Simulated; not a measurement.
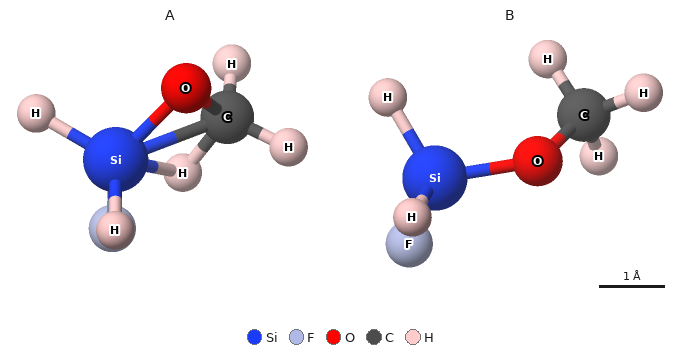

Two geometries of CH₅FOSi (started from a transition state, displaced along its imaginary mode), drawn at one scale. One is the start of a relaxation, the other its converged end. A ball-and-stick model, seen from a free direction.

Computed with an electronic-structure code, RKS PBE0-D4/def2-TZVP. Settings: force threshold 0.005 eV/Å; at most 200 steps.

**Which geometry has the lower energy?**

Structure B is the relaxed one. The largest move after the best rigid fit is that of an H atom, 1.30 Å. By element the largest moves are H 1.30 Å, O 1.24 Å, F 0.80 Å, Si 0.44 Å, C 0.31 Å. Among the contacts that change: H–Si 1.676 → 3.151 Å, C–Si 2.002 → 2.696 Å, F–Si 1.825 → 1.598 Å, C–H 1.239 → 1.093 Å. Bonds break, among them: H–Si (1.68 → 3.15 Å). Bond angles that change, for instance: Si–O–C 79.1° → 125.2°, F–Si–O 132.4° → 111.1°, F–Si–H 95.3° → 108.1°. Among other motions, groups turn about C–O by about 80°, O–Si by about 70°. The energy falls by 65.6 kcal/mol in 23 accepted moves (25 points after the start). The largest force component goes from 2.3 to 0.0014 eV/Å. The line search rejected the trial steps at points 15, 18 of the run, counted from 0. Cost: 45 s on 4 threads of Arm Neoverse V1, on a shared host.
